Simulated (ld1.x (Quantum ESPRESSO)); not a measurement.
**Pseudopotential generation, with input and output: Er**

- system: erbium (Er, Z = 68), core [Kr] 4d10, reference valence 4f12 5s2 5p6 5d0 6s2 6p0, valence charge 22.
- method: ultrasoft potential, PBE, scalar-relativistic, made with ld1.x (Quantum ESPRESSO) 7.5

Input:
```
 &input
   title='Er', zed=68., rel=1, dft='PBE', iswitch=3,
   config='[Xe] 4f12 5d0 6s2 6p0',
   nld=4, rlderiv=3.40, eminld=-6.0, emaxld=5.0, deld=0.02
 /
 &inputp
   pseudotype=3, tm=.true., lloc=-1, rcloc=0.90,
   nlcc=.false.,
   which_augfun='PSQ', rmatch_augfun_nc=.true.,
   file_pseudopw='Er.UPF', file_wfcaegen='ae.wfc', file_wfcncgen='nc.wfc', file_beta='beta', file_chi='chi', file_wfcusgen='us.wfc'
 /
8
5S  1  0   2.00   0.00  2.00  2.20  0.0
6S  2  0   2.00   0.00  2.00  2.20  0.0
5P  2  1   6.00   0.00  2.00  2.20  0.0
6P  3  1   0.00   0.00  2.00  2.20  0.0
5D  3  2   0.00   0.00  2.25  3.15  0.0
5D  3  2   0.00   0.75  2.25  3.15  0.0
4F  4  3  12.00   0.00  1.10  1.15  0.0
4F  4  3   0.00   0.15  1.10  1.15  0.0
 &test
   configts(1)='4f12 5s2 5p6 5d0 6s2 6p0'
 /
```

Input of the test run:
```
 &input
   title='Er', zed=68., rel=1, dft='PBE', iswitch=2,
   config='[Xe] 4f12 5d0 6s2 6p0'
 /
 &test
   file_pseudo='Er.UPF', nconf=8,
   configts(1)='4f12 5s2 5p6 5d0 6s2 6p0',
   configts(2)='4f12 5s2 5p6 5d0 6s1 6p0',
   configts(3)='4f12 5s2 5p6 5d0 6s0 6p0',
   configts(4)='4f11 5s2 5p6 5d0 6s0 6p0',
   configts(5)='4f10 5s2 5p6 5d0 6s0 6p0',
   configts(6)='4f11 5s2 5p6 5d0 6s2 6p0',
   configts(7)='4f12 5s2 5p6 5d0 6s0 6p2',
   configts(8)='4f11 5s2 5p6 5d1 6s1 6p0'
 /
```

Hardware: 1 CPU thread, shared host.

Run as:
```bash
ld1.x < Er.in > Er.out
```

Output:
```
     Program LD1 v.7.5
     --------------------------- All-electron run ----------------------------

     Er
     scalar relativistic calculation

     atomic number is 68.00
     dft =PBE   lsd =0 sic =0 latt =0  beta=0.20 tr2=1.0E-14
     Exchange-correlation= PBE
                           (   1   4   3   4   0   0   0)
     mesh =1267 r(mesh) = 100.03222 a.u. xmin = -7.00 dx = 0.01250
     1 Ry =  13.60569312 eV, c = 137.03599908

     n l     nl                  e(Ry)          e(Ha)          e(eV)
     1 0     1S 1( 2.00)     -4217.1390     -2108.5695    -57377.0984
     2 0     2S 1( 2.00)      -708.4555      -354.2277     -9639.0275
     2 1     2P 1( 6.00)      -626.5417      -313.2708     -8524.5339
     3 0     3S 1( 2.00)      -158.7371       -79.3686     -2159.7284
     3 1     3P 1( 6.00)      -133.8243       -66.9122     -1820.7729
     4 0     4S 1( 2.00)       -31.3107       -15.6554      -426.0042
     4 1     4P 1( 6.00)       -23.1195       -11.5597      -314.5563
     3 2     3D 1(10.00)      -102.6649       -51.3324     -1396.8267
     5 0     5S 1( 2.00)        -3.8116        -1.9058       -51.8596
     5 1     5P 1( 6.00)        -1.9391        -0.9695       -26.3823
     4 2     4D 1(10.00)       -12.1529        -6.0764      -165.3484
     4 3     4F 1(12.00)        -0.2304        -0.1152        -3.1351
     5 2     5D 1( 0.00)        -0.0672        -0.0336        -0.9139
     6 0     6S 1( 2.00)        -0.2816        -0.1408        -3.8307
     6 1     6P 1( 0.00)        -0.0833        -0.0416        -1.1331

     final scf error:  7.5E-15 reached in  36 iterations

     Etot =  -26172.745710 Ry,  -13086.372855 Ha, -356098.346315 eV

     Ekin =   28379.594835 Ry,   14189.797418 Ha,  386124.058286 eV
     Encl =  -64237.700355 Ry,  -32118.850178 Ha, -873998.437960 eV
     Eh   =   10240.621545 Ry,    5120.310772 Ha,  139330.754124 eV
     Exc  =    -555.261735 Ry,    -277.630867 Ha,   -7554.720765 eV

     normalization and overlap integrals

     s(1S/1S) =  1.000000  <r> =   0.0204  <r2> =    0.0006  r(max) =   0.0128
     s(2S/2S) =  1.000000  <r> =   0.0865  <r2> =    0.0088  r(max) =   0.0728
     s(2P/2P) =  1.000000  <r> =   0.0767  <r2> =    0.0072  r(max) =   0.0596
     s(3S/3S) =  1.000000  <r> =   0.2253  <r2> =    0.0580  r(max) =   0.2081
     s(3P/3P) =  1.000000  <r> =   0.2245  <r2> =    0.0584  r(max) =   0.2030
     s(4S/4S) =  1.000000  <r> =   0.5081  <r2> =    0.2915  r(max) =   0.4750
     s(4P/4P) =  1.000000  <r> =   0.5390  <r2> =    0.3307  r(max) =   0.4931
     s(3D/3D) =  1.000000  <r> =   0.2038  <r2> =    0.0487  r(max) =   0.1662
     s(5S/5S) =  1.000000  <r> =   1.2532  <r2> =    1.7706  r(max) =   1.1113
     s(5P/5P) =  1.000000  <r> =   1.4970  <r2> =    2.5602  r(max) =   1.2751
     s(4D/4D) =  1.000000  <r> =   0.5837  <r2> =    0.3958  r(max) =   0.5120
     s(4F/4F) =  1.000000  <r> =   0.8327  <r2> =    0.9773  r(max) =   0.5120
     s(5D/5D) =  1.000000  <r> =   3.6848  <r2> =   17.9426  r(max) =   2.1022
     s(6S/6S) =  1.000000  <r> =   4.0183  <r2> =   18.4506  r(max) =   3.3804
     s(6P/6P) =  1.000000  <r> =   5.8984  <r2> =   40.3831  r(max) =   4.7374

     ------------------------ End of All-electron run ------------------------

     --------------------- Generating US pseudopotential ---------------------

      Generating local potential from pseudized AE potential:
      Matching radius rcloc =   0.9000

      Local pseudo, rcloc= 0.910 Estimated cut-off energy=    30.03 Ry
      Wfc-us  5S rcutus= 2.183  Estimated cut-off energy=    11.77 Ry
      Wfc-us  6S rcutus= 2.183  Estimated cut-off energy=    23.93 Ry
      Wfc-us  5P rcutus= 2.183  Estimated cut-off energy=    17.61 Ry
      Wfc-us  6P rcutus= 2.183  Estimated cut-off energy=    31.39 Ry
      Wfc-us  5D rcutus= 3.176  Estimated cut-off energy=    11.19 Ry
      Wfc-us  5D rcutus= 3.176  Estimated cut-off energy=    19.16 Ry
      Wfc-us  4F rcutus= 1.139  Estimated cut-off energy=   121.81 Ry
      Wfc-us  4F rcutus= 1.139  Estimated cut-off energy=   125.32 Ry

     Q pseudized with Bessel functions
     Expected ecutrho=     495.0745 due to l1=  3   l2=  3

     ------------------- End of pseudopotential generation -------------------

     --------------------------- All-electron run ----------------------------

     Er
     scalar relativistic calculation

     atomic number is 68.00
     dft =PBE   lsd =0 sic =0 latt =0  beta=0.20 tr2=1.0E-14
     Exchange-correlation= PBE
                           (   1   4   3   4   0   0   0)
     mesh =1267 r(mesh) = 100.03222 a.u. xmin = -7.00 dx = 0.01250
     1 Ry =  13.60569312 eV, c = 137.03599908

     n l     nl                  e(Ry)          e(Ha)          e(eV)
     1 0     1S 1( 2.00)     -4217.1390     -2108.5695    -57377.0984
     2 0     2S 1( 2.00)      -708.4555      -354.2277     -9639.0275
     2 1     2P 1( 6.00)      -626.5417      -313.2708     -8524.5339
     3 0     3S 1( 2.00)      -158.7371       -79.3686     -2159.7284
     3 1     3P 1( 6.00)      -133.8243       -66.9122     -1820.7729
     4 0     4S 1( 2.00)       -31.3107       -15.6554      -426.0042
     4 1     4P 1( 6.00)       -23.1195       -11.5597      -314.5563
     3 2     3D 1(10.00)      -102.6649       -51.3324     -1396.8267
     5 0     5S 1( 2.00)        -3.8116        -1.9058       -51.8596
     5 1     5P 1( 6.00)        -1.9391        -0.9695       -26.3823
     4 2     4D 1(10.00)       -12.1529        -6.0764      -165.3484
     4 3     4F 1(12.00)        -0.2304        -0.1152        -3.1351
     5 2     5D 1( 0.00)        -0.0672        -0.0336        -0.9139
     6 0     6S 1( 2.00)        -0.2816        -0.1408        -3.8307
     6 1     6P 1( 0.00)        -0.0833        -0.0416        -1.1331

     final scf error:  7.5E-15 reached in  36 iterations

     Etot =  -26172.745710 Ry,  -13086.372855 Ha, -356098.346315 eV

     Ekin =   28379.594835 Ry,   14189.797418 Ha,  386124.058286 eV
     Encl =  -64237.700355 Ry,  -32118.850178 Ha, -873998.437960 eV
     Eh   =   10240.621545 Ry,    5120.310772 Ha,  139330.754124 eV
     Exc  =    -555.261735 Ry,    -277.630867 Ha,   -7554.720765 eV

     normalization and overlap integrals

     s(1S/1S) =  1.000000  <r> =   0.0204  <r2> =    0.0006  r(max) =   0.0128
     s(2S/2S) =  1.000000  <r> =   0.0865  <r2> =    0.0088  r(max) =   0.0728
     s(2P/2P) =  1.000000  <r> =   0.0767  <r2> =    0.0072  r(max) =   0.0596
     s(3S/3S) =  1.000000  <r> =   0.2253  <r2> =    0.0580  r(max) =   0.2081
     s(3P/3P) =  1.000000  <r> =   0.2245  <r2> =    0.0584  r(max) =   0.2030
     s(4S/4S) =  1.000000  <r> =   0.5081  <r2> =    0.2915  r(max) =   0.4750
     s(4P/4P) =  1.000000  <r> =   0.5390  <r2> =    0.3307  r(max) =   0.4931
     s(3D/3D) =  1.000000  <r> =   0.2038  <r2> =    0.0487  r(max) =   0.1662
     s(5S/5S) =  1.000000  <r> =   1.2532  <r2> =    1.7706  r(max) =   1.1113
     s(5P/5P) =  1.000000  <r> =   1.4970  <r2> =    2.5602  r(max) =   1.2751
     s(4D/4D) =  1.000000  <r> =   0.5837  <r2> =    0.3958  r(max) =   0.5120
     s(4F/4F) =  1.000000  <r> =   0.8327  <r2> =    0.9773  r(max) =   0.5120
     s(5D/5D) =  1.000000  <r> =   3.6848  <r2> =   17.9426  r(max) =   2.1022
     s(6S/6S) =  1.000000  <r> =   4.0183  <r2> =   18.4506  r(max) =   3.3804
     s(6P/6P) =  1.000000  <r> =   5.8984  <r2> =   40.3831  r(max) =   4.7374

     ------------------------ End of All-electron run ------------------------

     Computing logarithmic derivative in   3.40165
     Computing logarithmic derivative in   3.40165
     Computing the partial wave expansion
     R is outside the sphere for l=    0 j= 0.00
     R is outside the sphere for l=    0 j= 0.00
     R is outside the sphere for l=    1 j= 0.00
     R is outside the sphere for l=    1 j= 0.00
     R is outside the sphere for l=    2 j= 0.00
     R is outside the sphere for l=    2 j= 0.00
     R is outside the sphere for l=    3 j= 0.00
     R is outside the sphere for l=    3 j= 0.00

     ---------------------- Testing the pseudopotential ----------------------

     Er
     scalar relativistic calculation

     atomic number is 68.00   valence charge is 22.00
     dft =PBE   lsd =0 sic =0 latt =0  beta=0.20 tr2=1.0E-14
     mesh =1267 r(mesh) = 100.03222 xmin = -7.00 dx = 0.01250

     n l     nl             e AE (Ry)        e PS (Ry)    De AE-PS (Ry)
     4 3     4F   1(12.00)       -0.23043       -0.23041       -0.00002
     1 0     5S   1( 2.00)       -3.81161       -3.81160       -0.00001
     2 1     5P   1( 6.00)       -1.93906       -1.93906       -0.00001
     3 2     5D   1( 0.00)       -0.06717       -0.06717       -0.00000
     2 0     6S   1( 2.00)       -0.28155       -0.28155       -0.00000
     3 1     6P   1( 0.00)       -0.08328       -0.08328       -0.00000

     eps = 1.2E-15  iter = 10

     Etot =  -26172.745710 Ry,  -13086.372855 Ha, -356098.346315 eV
     Etotps =  -399.564562 Ry,    -199.782281 Ha,   -5436.352810 eV

     Ekin =     134.924560 Ry,      67.462280 Ha,    1835.742154 eV
     Encl =   -1187.269288 Ry,    -593.634644 Ha,  -16153.621581 eV
     Ehrt =     388.686961 Ry,     194.343481 Ha,    5288.355512 eV
     Ecxc =     -38.147349 Ry,     -19.073674 Ha,    -519.021122 eV
     Epseu=     302.240554 Ry,     151.120277 Ha,    4112.192227 eV

     ---------------------- End of pseudopotential test ----------------------
```

Output of the test run (extracts):
```
     ---------------------- Testing the pseudopotential ----------------------

     Er
     scalar relativistic calculation

     atomic number is 68.00   valence charge is 22.00
     dft =PBE   lsd =0 sic =0 latt =0  beta=0.20 tr2=1.0E-14
     mesh =1267 r(mesh) = 100.03222 xmin = -7.00 dx = 0.01250

     n l     nl             e AE (Ry)        e PS (Ry)    De AE-PS (Ry)
     4 3     4F   1(12.00)       -0.23043       -0.23041       -0.00002
     1 0     5S   1( 2.00)       -3.81161       -3.81160       -0.00001
     2 1     5P   1( 6.00)       -1.93906       -1.93906       -0.00001
     3 2     5D   1( 0.00)       -0.06717       -0.06717       -0.00000
     2 0     6S   1( 2.00)       -0.28155       -0.28155       -0.00000
     3 1     6P   1( 0.00)       -0.08328       -0.08328       -0.00000

     eps = 1.2E-15  iter = 10

     Etot =  -26172.745710 Ry,  -13086.372855 Ha, -356098.346314 eV
     Etotps =  -399.564562 Ry,    -199.782281 Ha,   -5436.352810 eV

     Ekin =     134.924560 Ry,      67.462280 Ha,    1835.742154 eV
     Encl =   -1187.269288 Ry,    -593.634644 Ha,  -16153.621581 eV
     Ehrt =     388.686961 Ry,     194.343481 Ha,    5288.355512 eV
     Ecxc =     -38.147349 Ry,     -19.073674 Ha,    -519.021122 eV
     Epseu=     302.240554 Ry,     151.120277 Ha,    4112.192227 eV

     ---------------------- End of pseudopotential test ----------------------

     ---------------------- Testing the pseudopotential ----------------------

     Er
     scalar relativistic calculation

     atomic number is 68.00   valence charge is 22.00
     dft =PBE   lsd =0 sic =0 latt =0  beta=0.20 tr2=1.0E-14
     mesh =1267 r(mesh) = 100.03222 xmin = -7.00 dx = 0.01250

     n l     nl             e AE (Ry)        e PS (Ry)    De AE-PS (Ry)
     4 3     4F   1(12.00)       -0.71428       -0.71907        0.00479
     1 0     5S   1( 2.00)       -4.30073       -4.30052       -0.00021
     2 1     5P   1( 6.00)       -2.42710       -2.42615       -0.00095
     3 2     5D   1( 0.00)       -0.48993       -0.48934       -0.00059
     2 0     6S   1( 1.00)       -0.66574       -0.66553       -0.00021
     3 1     6P   1( 0.00)       -0.40271       -0.40249       -0.00022

     eps = 8.5E-15  iter = 16

     Etot =  -26172.276656 Ry,  -13086.138328 Ha, -356091.964506 eV
     Etotps =  -399.095399 Ry,    -199.547700 Ha,   -5429.969526 eV
     dEtot_ae =       0.469054 Ry
     dEtot_ps =       0.469163 Ry,   Delta E=      -0.000108 Ry

     Ekin =     134.336926 Ry,      67.168463 Ha,    1827.746993 eV
     Encl =   -1176.451037 Ry,    -588.225518 Ha,  -16006.431778 eV
     Ehrt =     378.259072 Ry,     189.129536 Ha,    5146.476856 eV
     Ecxc =     -37.851783 Ry,     -18.925892 Ha,    -514.999748 eV
     Epseu=     302.611423 Ry,     151.305711 Ha,    4117.238151 eV

     ---------------------- End of pseudopotential test ----------------------

     ---------------------- Testing the pseudopotential ----------------------

     Er
     scalar relativistic calculation

     atomic number is 68.00   valence charge is 22.00
     dft =PBE   lsd =0 sic =0 latt =0  beta=0.20 tr2=1.0E-14
     mesh =1267 r(mesh) = 100.03222 xmin = -7.00 dx = 0.01250

     n l     nl             e AE (Ry)        e PS (Ry)    De AE-PS (Ry)
     4 3     4F   1(12.00)       -1.28158       -1.29272        0.01113  !
     1 0     5S   1( 2.00)       -4.87461       -4.87321       -0.00140
     2 1     5P   1( 6.00)       -2.99670       -2.99377       -0.00292
     3 2     5D   1( 0.00)       -0.99065       -0.98933       -0.00132
     2 0     6S   1( 0.00)       -1.09388       -1.09294       -0.00094
     3 1     6P   1( 0.00)       -0.75666       -0.75481       -0.00184

     eps = 2.4E-15  iter = 36

     Etot =  -26171.398004 Ry,  -13085.699002 Ha, -356080.009847 eV
     Etotps =  -398.216815 Ry,    -199.108408 Ha,   -5418.015783 eV
     dEtot_ae =       1.347705 Ry
     dEtot_ps =       1.347747 Ry,   Delta E=      -0.000041 Ry

     Ekin =     132.944682 Ry,      66.472341 Ha,    1808.804549 eV
     Encl =   -1163.692858 Ry,    -581.846429 Ha,  -15832.847917 eV
     Ehrt =     366.524619 Ry,     183.262310 Ha,    4986.821489 eV
     Ecxc =     -37.538965 Ry,     -18.769483 Ha,    -510.743639 eV
     Epseu=     303.545707 Ry,     151.772853 Ha,    4129.949734 eV

     ---------------------- End of pseudopotential test ----------------------
```

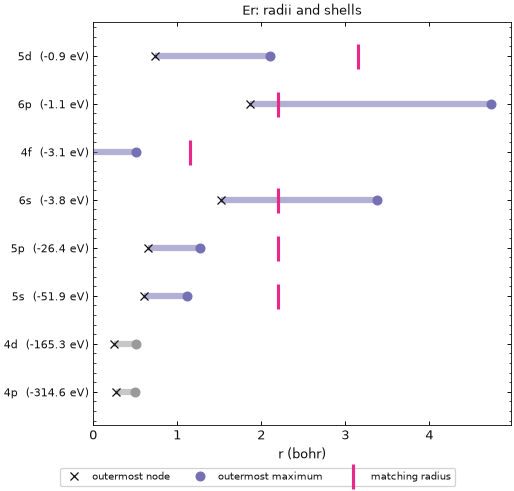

Outer shells of the all-electron reference atom: each bar runs from the outermost node (or the nucleus) to the outermost maximum of u(r); the tick is the radius chosen for the pseudo-wave. Shells without a tick have no pseudo-wave of their own. Levels, nodes and maxima are from ld1.x, scalar-relativistic.

- Radii against the shells: 5s: 2.20 bohr, outside the maximum; 5p: 2.20 bohr, outside the maximum; 6s: 2.20 bohr, between node and maximum; 4f: 1.15 bohr, outside the maximum; 6p: 2.20 bohr, between node and maximum; 5d: 3.15 bohr, outside the maximum. The s and p channels couldn't be tested for ghost states or cutoffs, since the overlap operator isn't positive definite there.

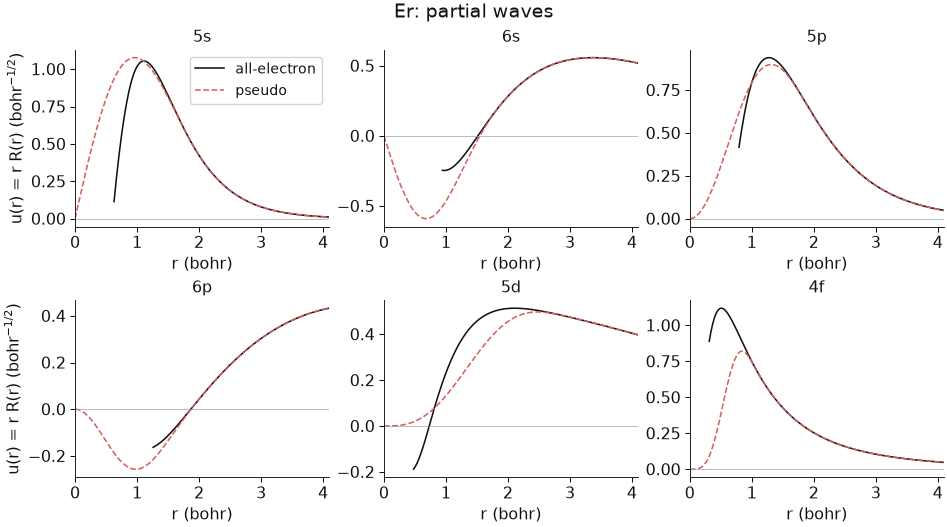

Partial waves u(r) = r R(r), all-electron (solid) and pseudo (dashed). The innermost oscillations of some all-electron curves aren't drawn. Reference configuration 4f12 5s2 5p6 5d0 6s2 6p0.

- Matching radii: 5s at 2.20 bohr; 6s at 2.20 bohr; 5p at 2.20 bohr; 6p at 2.20 bohr; 5d at 3.15 bohr; 4f at 1.15 bohr. The curves merge smoothly, so the plot gives these only roughly.
- Nodes of the pseudo-waves: 5s has no node; 6s has a node at about 1.5 bohr; 5p has no node; 6p has a node at about 1.9 bohr; 5d has no node; 4f has no node. A node in 6s and 6p is allowed, since a lower shell of the same l is also in the valence. The potential isn't sound: its overlap operator has a negative eigenvalue, -0.29.

Results in brief:

- outcome: generated, but the overlap operator is not positive, so unusable
- configuration tests: test run stopped at test 3 of 7 (negative rho)
- lowest eigenvalue of the overlap operator S in a Bessel basis (separate test): -0.29 (p channel); it is negative, so in a basis up to 400 Ry S is not positive definite
- density cutoff estimated by the generator: 495 Ry
- largest excitation error among the tests solved: -1.5 meV (all-electron minus pseudo) for 4f12 5s2 5p6 5d0 6s1 6p0
- range over which the phases arctan(r u′/u) at the test radius agree within 0.05 rad (a looser test near the poles than one of phase shifts): p: up to about 3.0 Ry; d: up to about 0.6 Ry; f: over the whole range computed; s: not judged
- wall time: 3.7 s

Notes:

The s and p channels couldn't be tested for ghost states or cutoffs, since the overlap operator isn't positive definite there.
